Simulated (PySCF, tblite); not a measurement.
# C₇H₈O₂Si: geometry, infrared bands and NMR shifts

Wanted: the infrared bands and NMR shifts of C₇H₈O₂Si (`O=C1C=CC=C(C[SiH3])C1=O`), by calculation.

Computed with tblite 0.8.0 and PySCF 2.14.0, with density-fitted response routines of our own, on a single molecule in the gas phase. Atoms are numbered from 0 throughout.

### Step 1. The starting structure

18 atoms, charge 0, multiplicity 1; geometry from: force field or distance geometry start.

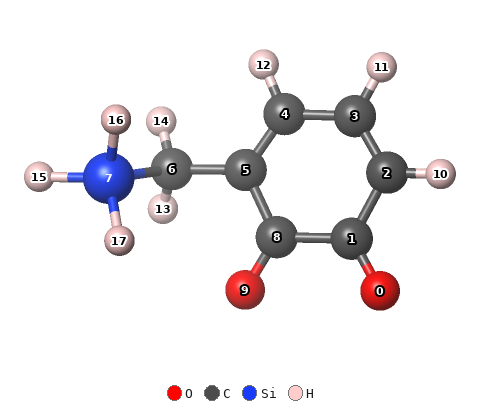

As it starts; oxygen red, carbon dark grey, silicon blue, hydrogen pink, atoms numbered.

### Step 2. Geometry optimisation with GFN2-xTB

The job: settings as JSON, then the geometry in Å.

```
{"job": {"kind": "relax", "xc": "GFN2-xTB", "basis": "xTB"}, "charge": 0, "multiplicity": 1}
O     -2.454700     2.487100    -0.177300
C     -1.949200     1.392000    -0.090300
C     -2.652500     0.267500     0.572200
C     -2.071600    -0.914800     0.671700
C     -0.741400    -1.186400     0.201000
C      0.022200    -0.261300    -0.410500
C      1.411200    -0.536900    -0.944600
Si     2.828800     0.112000     0.109500
C     -0.536100     1.103400    -0.621500
O      0.082000     1.971800    -1.211900
H     -3.662500     0.472700     0.934500
H     -2.601800    -1.748200     1.160200
H     -0.371300    -2.195000     0.352300
H      1.501200    -0.131700    -1.957500
H      1.545400    -1.614300    -1.050600
H      4.118900    -0.216500    -0.526000
H      2.791200    -0.560400     1.434900
H      2.731300     1.565000     0.329100
```

Launch:

```
> OMP_NUM_THREADS=1 python probes_run.py task.json out
```

This one command runs all jobs of the session in turn.

The log of the run:

```text
step      E/eV     max force
  0    -785.16466    1.661
  1    -785.22437    1.152
  2    -785.24623    0.270
  3    -785.25176    0.279
  4    -785.25770    0.224
  5    -785.26593    0.246
  6    -785.26993    0.161
  7    -785.27322    0.135
  8    -785.27577    0.135
  9    -785.27840    0.133
 10    -785.28068    0.112
 11    -785.28247    0.100
 12    -785.28395    0.101
 13    -785.28553    0.126
 14    -785.28737    0.106
 15    -785.28885    0.084
 16    -785.28988    0.081
 17    -785.29093    0.073
 18    -785.29217    0.093
 19    -785.29352    0.108
 20    -785.29471    0.078
 21    -785.29571    0.068
 22    -785.29656    0.069
 23    -785.29734    0.075
 24    -785.29805    0.071
 25    -785.29872    0.053
 26    -785.29941    0.063
 27    -785.30010    0.069
 28    -785.30070    0.055
 29    -785.30120    0.049
 30    -785.30165    0.045
 31    -785.30207    0.050
 32    -785.30245    0.050
 33    -785.30276    0.040
 34    -785.30304    0.037
 35    -785.30330    0.037
 36    -785.30354    0.041
 37    -785.30376    0.039
 38    -785.30397    0.040
 39    -785.30419    0.040
 40    -785.30439    0.040
 41    -785.30456    0.029
 42    -785.30470    0.026
 43    -785.30485    0.028
 44    -785.30500    0.036
 45    -785.30514    0.035
 46    -785.30525    0.025
 47    -785.30536    0.024
 48    -785.30548    0.034
 49    -785.30561    0.036
 50    -785.30572    0.023
 51    -785.30579    0.020
 52    -785.30584    0.019
 53    -785.30588    0.017
 54    -785.30593    0.017
 55    -785.30598    0.016
 56    -785.30602    0.017
 57    -785.30605    0.013
 58    -785.30607    0.013
 59    -785.30610    0.014
 60    -785.30614    0.020
 61    -785.30617    0.017
 62    -785.30620    0.010
```

Relaxation path: (not every step is listed)

| step | energy from step 0 (eV) | largest force (eV/Å) |
| --- | --- | --- |
| 0 | 0.0000 | 1.6614 |
| 1 | -0.0597 | 1.1522 |
| 2 | -0.0816 | 0.2699 |
| 3 | -0.0871 | 0.2789 |
| 4 | -0.0930 | 0.2242 |
| 5 | -0.1013 | 0.2457 |
| 6 | -0.1053 | 0.1613 |
| 7 | -0.1086 | 0.1355 |
| 8 | -0.1111 | 0.1353 |
| 12 | -0.1193 | 0.1009 |
| 16 | -0.1252 | 0.0814 |
| 20 | -0.1300 | 0.0775 |
| 24 | -0.1334 | 0.0710 |
| 28 | -0.1360 | 0.0553 |
| 32 | -0.1378 | 0.0500 |
| 36 | -0.1389 | 0.0405 |
| 40 | -0.1397 | 0.0399 |
| 44 | -0.1403 | 0.0357 |
| 48 | -0.1408 | 0.0340 |
| 52 | -0.1412 | 0.0193 |
| 56 | -0.1414 | 0.0166 |
| 57 | -0.1414 | 0.0134 |
| 58 | -0.1414 | 0.0132 |
| 59 | -0.1414 | 0.0142 |
| 60 | -0.1415 | 0.0197 |
| 61 | -0.1415 | 0.0170 |
| 62 | -0.1415 | 0.0099 |

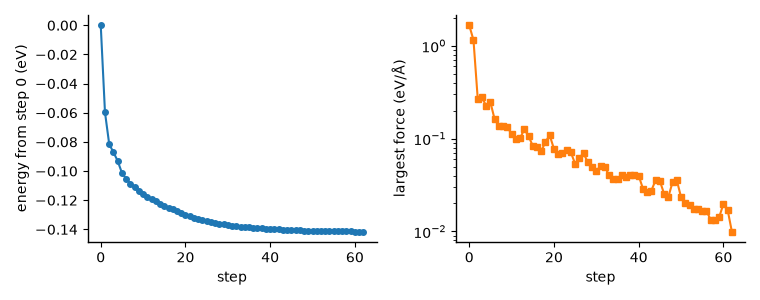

Energy and largest force along the relaxation.

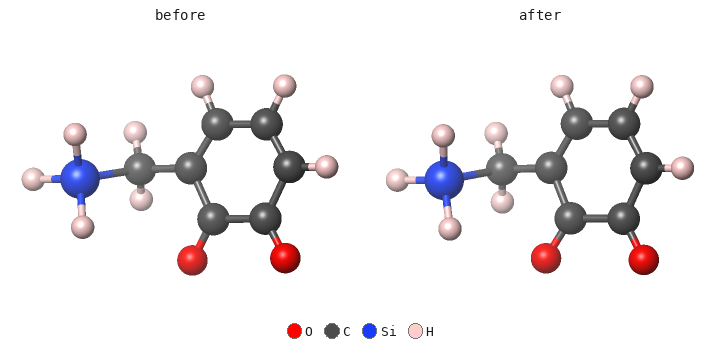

The geometry before (left) and after (right).

Close pairs (by a distance rule), those that changed most:

| bond | before (Å) | after (Å) | change (Å) |
| --- | --- | --- | --- |
| C6–Si7 | 1.882 | 1.926 | +0.044 |
| C5–C6 | 1.513 | 1.473 | -0.040 |
| C1–C2 | 1.483 | 1.453 | -0.029 |
| C2–C3 | 1.321 | 1.347 | +0.026 |
| C3–H11 | 1.102 | 1.081 | -0.021 |
| Si7–H16 | 1.487 | 1.466 | -0.020 |
| Si7–H17 | 1.473 | 1.455 | -0.018 |
| C5–C8 | 1.490 | 1.476 | -0.013 |

The next job starts from the end point, and lists it.

### Step 3. Infrared spectrum with GFN2-xTB

The job: settings as JSON, then the geometry in Å.

```
{"job": {"kind": "ir", "xc": "GFN2-xTB", "basis": "xTB"}, "charge": 0, "multiplicity": 1}
O     -2.392491     2.457478    -0.320684
C     -1.897928     1.370054    -0.107273
C     -2.574651     0.294946     0.598419
C     -2.009892    -0.921683     0.725520
C     -0.721920    -1.228932     0.183419
C      0.025753    -0.313462    -0.475214
C      1.369618    -0.575240    -1.018443
Si     2.720221     0.156182     0.144342
C     -0.464770     1.073794    -0.594475
O      0.227953     1.969996    -1.024584
H     -3.557802     0.514576     0.986997
H     -2.538950    -1.714421     1.236200
H     -0.348397    -2.236368     0.304782
H      1.479873    -0.085734    -1.984850
H      1.537301    -1.643830    -1.142048
H      4.006503    -0.178132    -0.468093
H      2.581988    -0.525781     1.435130
H      2.548833     1.592876     0.295868
```

The log of the run:

```text
mode    cm-1     km/mol
  1      37.5      0.40
  2      53.8      2.94
  3      84.0      0.77
  4     105.0      1.04
  5     166.0      3.38
  6     280.3      3.13
  7     296.1      0.77
  8     328.1      5.66
  9     392.0      1.60
 10     442.2      5.01
 11     461.2      0.72
 12     497.0     23.95
 13     510.8     25.85
 14     561.3     17.06
 15     575.5     33.34
 16     676.3      6.66
 17     709.3     43.23
 18     734.9     19.92
 19     757.9     97.32
 20     773.1    229.76
 21     780.8    414.63
 22     793.0     78.81
 23     802.6     70.44
 24     815.7     48.18
 25     882.6      1.95
 26     929.4      0.41
 27     984.1     30.57
 28    1055.0     11.38
 29    1108.4     12.14
 30    1150.8     23.38
 31    1164.0    269.77
 32    1184.3      7.58
 33    1254.5     58.07
 34    1311.2     23.78
 35    1371.1     20.65
 36    1442.2     12.34
 37    1552.7    296.46
 38    1635.9      2.54
 39    1682.8    185.38
 40    1705.2    265.71
 41    2249.3    251.74
 42    2273.2    298.73
 43    2350.5    206.05
 44    3001.7     15.66
 45    3003.6     27.29
 46    3067.8     15.11
 47    3075.9     31.37
 48    3093.9     13.05
```

The strongest bands and the atoms that carry them (share of the mass-weighted mode):

| cm⁻¹ | km/mol | atoms |
| --- | --- | --- |
| 773 | 229.8 | H17 44 %, H16 43 % |
| 781 | 414.6 | H17 28 %, H15 24 %, H16 22 % |
| 1164 | 269.8 | H13 27 %, H14 26 %, C6 23 %, H10 12 % |
| 1553 | 296.5 | C3 28 %, C2 24 %, C5 20 %, C4 19 % |
| 1705 | 265.7 | C8 45 %, O9 30 %, C1 13 % |
| 2249 | 251.7 | H16 97 % |
| 2273 | 298.7 | H15 97 % |
| 2350 | 206.1 | H17 97 % |

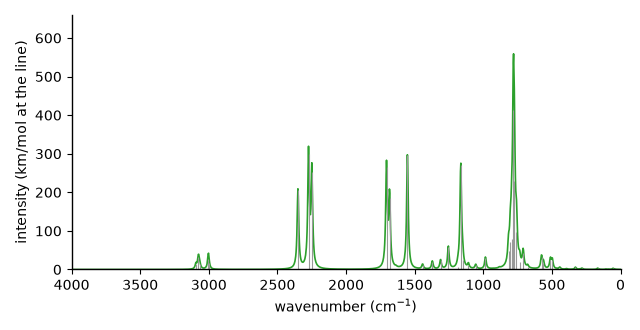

The infrared spectrum from these modes, unscaled. Lines are broadened to a width of 14 cm⁻¹ (Lorentzian).

### Step 4. Shielding tensors: PBE0/pcSseg-1

Same as in step 3 but for these lines:

```diff
@@ -1,2 +1,2 @@
-{"job": {"kind": "ir", "xc": "GFN2-xTB", "basis": "xTB"}, "charge": 0, "multiplicity": 1}
+{"job": {"kind": "nmr", "xc": "PBE0", "basis": "pcSseg-1"}, "charge": 0, "multiplicity": 1}
 O     -2.392491     2.457478    -0.320684
```

Method: GIAO PBE0/pcSseg-1 NMR shielding, non-relativistic, gas phase.

The log of the run:

```text
coarse grid: 16360 points
cycle   1  E = -710.4717896097  dE =  1.766e+00  |g| = 1.075e+00  |ddm| = 4.230e+00
cycle   2  E = -709.4760591503  dE =  9.957e-01  |g| = 2.515e+00  |ddm| = 4.214e+00
cycle   3  E = -710.7007671705  dE = -1.225e+00  |g| = 1.760e-01  |ddm| = 3.324e+00
cycle   4  E = -710.7060113766  dE = -5.244e-03  |g| = 1.110e-01  |ddm| = 2.823e-01
cycle   5  E = -710.7088565325  dE = -2.845e-03  |g| = 3.502e-02  |ddm| = 1.466e-01
cycle   6  E = -710.7091119885  dE = -2.555e-04  |g| = 1.247e-02  |ddm| = 4.270e-02
cycle   7  E = -710.7091419270  dE = -2.994e-05  |g| = 3.993e-03  |ddm| = 1.374e-02
cycle   8  E = -710.7091451334  dE = -3.206e-06  |g| = 1.735e-03  |ddm| = 6.545e-03
final grid: 155776 points
cycle   9  E = -710.7890297082  dE = -6.069e-06  |g| = 1.564e-02  |ddm| = 4.459e-02
cycle  10  E = -710.7888497949  dE =  1.799e-04  |g| = 3.424e-02  |ddm| = 4.498e-02
cycle  11  E = -710.7890767560  dE = -2.270e-04  |g| = 2.196e-03  |ddm| = 3.243e-02
cycle  12  E = -710.7890778274  dE = -1.071e-06  |g| = 4.224e-04  |ddm| = 2.157e-03
cycle  13  E = -710.7890778573  dE = -2.995e-08  |g| = 2.253e-04  |ddm| = 5.811e-04
cycle  14  E = -710.7890778700  dE = -1.267e-08  |g| = 5.310e-05  |ddm| = 2.568e-04
cycle  15  E = -710.7890778707  dE = -6.721e-10  |g| = 1.868e-05  |ddm| = 7.920e-05
converged SCF energy = -710.7890778707

GIAO shielding tensors (ppm)
atom      isotropic    diamagn.    paramagn.     s11        s22        s33       span
  0 O     -452.293     395.246    -847.540  -1310.806   -430.903    384.829   1695.635
  1 C       -1.383     251.161    -252.544   -101.661     -5.465    102.978    204.638
  2 C       55.143     256.061    -200.917    -37.891     63.144    140.177    178.067
  3 C       40.736     255.089    -214.353    -88.702     48.445    162.465    251.167
  4 C       50.452     252.339    -201.887    -64.069     65.949    149.476    213.546
  5 C       34.242     266.096    -231.854    -66.493     24.468    144.750    211.244
  6 C      166.641     250.083     -83.443    151.303    164.736    183.884     32.581
  7 Si     406.634     879.397    -472.762    361.449    398.355    460.100     98.651
  8 C        1.555     247.725    -246.170    -96.422      0.094    100.993    197.416
  9 O     -409.797     400.679    -810.476  -1208.490   -420.914    400.014   1608.505
 10 H       25.658      29.192      -3.533     23.655     24.638     28.681      5.026
 11 H       24.736      29.567      -4.832     22.554     24.131     27.522      4.967
 12 H       25.003      33.606      -8.603     21.797     23.681     29.530      7.733
 13 H       29.238      30.631      -1.393     26.168     27.173     34.373      8.205
 14 H       30.030      31.287      -1.257     25.890     29.093     35.106      9.216
 15 H       27.572      28.283      -0.711     24.690     24.983     33.045      8.355
 16 H       28.035      29.375      -1.340     24.711     26.938     32.456      7.745
 17 H       27.515      29.217      -1.702     23.515     27.171     31.859      8.344
```

Wall time 45 s (1 thread of Arm Neoverse V1, shared host); peak memory 1 GiB.

Shifts follow as δ = σ(reference) − σ, with reference shieldings (ppm) from runs at the same level and on the same kind of geometry: 1H TMS 31.72, 13C TMS 186.9, 29Si TMS 349.2, 17O H2O 336.1. The references are single molecules in the gas phase, so shifts against H2O, NH3 or PH3 are not on the usual liquid scales. Atoms listed in one row are averaged.

| atoms | environment | σ (ppm) | δ (ppm) | δ scaled to CDCl3 |
| --- | --- | --- | --- | --- |
| C1 | ketone carbonyl carbon | -1.4 | 188.3 | 181.9 |
| C8 | ketone carbonyl carbon | 1.6 | 185.4 | 179.0 |
| C5 | α carbon of a C=C–C=O unit | 34.2 | 152.7 | 147.1 |
| C3 | β carbon of a C=C–C=O unit | 40.7 | 146.2 | 140.8 |
| C4 | β carbon of a C=C–C=O unit | 50.5 | 136.5 | 131.3 |
| C2 | α carbon of a C=C–C=O unit | 55.1 | 131.8 | 126.7 |
| C6 | allylic sp3 CH2 bonded to Si | 166.6 | 20.3 | 17.9 |
| H11 | hydrogen on a β carbon of a C=C–C=O unit | 24.74 | 6.98 | 6.69 |
| H12 | hydrogen on a β carbon of a C=C–C=O unit | 25.00 | 6.71 | 6.44 |
| H10 | hydrogen on an α carbon of a C=C–C=O unit | 25.66 | 6.06 | 5.82 |
| H15, H16, H17 | hydrogen on a silicon bonded to C | 27.71 | 4.01 | – |
| H13, H14 | hydrogen on an allylic sp3 CH2 bonded to Si | 29.63 | 2.08 | 2.07 |
| O0 | ketone oxygen | -452.3 | 788.4 | – |
| O9 | ketone oxygen | -409.8 | 745.9 | – |
| Si7 | silicon bonded to C, 3 H | 406.6 | -57.5 | – |

The scaled column applies a straight-line fit of computed shieldings to shifts measured in CDCl3 (root-mean-square error 0.16 ppm for H, 1.9 ppm for C).

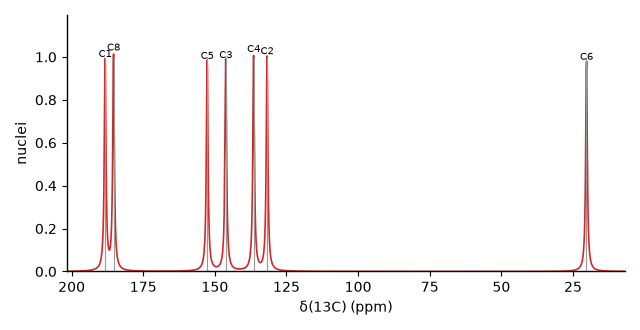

13C lines at the computed shifts, without couplings. Lines are broadened to a width of 0.67 ppm (Lorentzian).

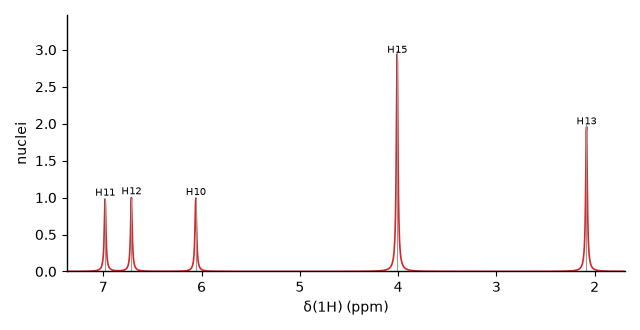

1H lines at the computed shifts, without couplings. Lines are broadened to a width of 0.02 ppm (Lorentzian).

Charges from the same density, by scheme (e):

| atoms | Mulliken | IAO | Hirshfeld | ESP fit |
| --- | --- | --- | --- | --- |
| O0 | -0.31 | -0.35 | -0.20 | -0.45 |
| C1 | 0.25 | 0.31 | 0.13 | 0.52 |
| C2 | -0.12 | -0.21 | -0.06 | -0.34 |
| C3 | -0.03 | -0.11 | -0.02 | -0.14 |
| C4 | 0.01 | -0.15 | -0.04 | -0.16 |
| C5 | -0.36 | -0.02 | 0.00 | -0.10 |
| C6 | -0.37 | -0.53 | -0.16 | -0.37 |
| Si7 | 0.51 | 0.62 | 0.32 | 0.44 |
| C8 | 0.30 | 0.30 | 0.14 | 0.49 |
| O9 | -0.31 | -0.35 | -0.18 | -0.43 |

ESP fit charges:

O0 -0.45; C1 0.52; C2 -0.34; C3 -0.14; C4 -0.16; C5 -0.10; C6 -0.37; Si7 0.44; C8 0.49; O9 -0.43; H10 0.18; H11 0.17; H12 0.18; H13 0.16; H14 0.13; H15 -0.11; H16 -0.11; H17 -0.06

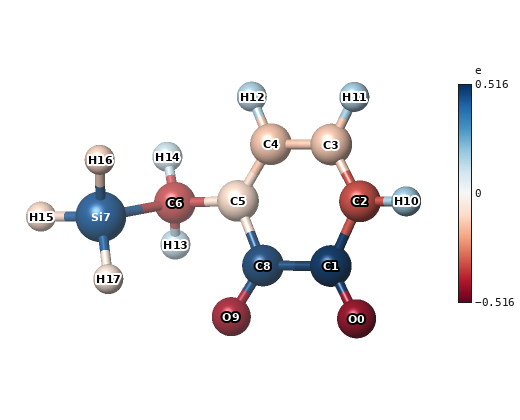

ESP fit charges, as colours on the atoms.

Mayer bond orders: O0–C1 1.95, C1–C2 1.09, C2–C3 1.70, C3–C4 1.15, C4–C5 1.69, C5–C6 1.10, C6–Si7 0.86, C5–C8 0.93, C8–O9 2.02, C8–C1 0.86.

Ring of atoms C1, C2, C3, C4, C5, C8: NICS(0) 11.6, NICS(1) 2.8, NICS(1)zz 9.9 ppm.

### Step 5. Summary of results

```
                                 quantity                                               value
strongest single infrared mode (GFN2-xTB)                                781 cm⁻¹, 415 km/mol
             zero-point energy (GFN2-xTB)                                       77.4 kcal/mol
   13C shifts against TMS (PBE0/pcSseg-1)  188.3, 185.4, 152.7, 146.2, 136.5, 131.8, 20.3 ppm
    1H shifts against TMS (PBE0/pcSseg-1)                    6.98, 6.71, 6.06, 4.01, 2.08 ppm
   17O shifts against H2O (PBE0/pcSseg-1)                                    788.4, 745.9 ppm
  29Si shifts against TMS (PBE0/pcSseg-1)                                           -57.5 ppm
```

What this shows: Relaxing lowered the energy by 0.142 eV in 62 steps; the bonded pair that moved most is C6–Si7, from 1.882 to 1.926 Å. No mode is imaginary among the 48: a minimum at this level. The strongest single mode, at 781 cm⁻¹, has its largest shares on H17, H15 and H16 (the list is cut at 3 atoms). Unscaled tight-binding wavenumbers are off by several per cent, some by more. Its intensities can rank the bands wrongly. At PBE0/pcSseg-1: The largest span, 1696 ppm, is at O0, where the paramagnetic term is -848 ppm.
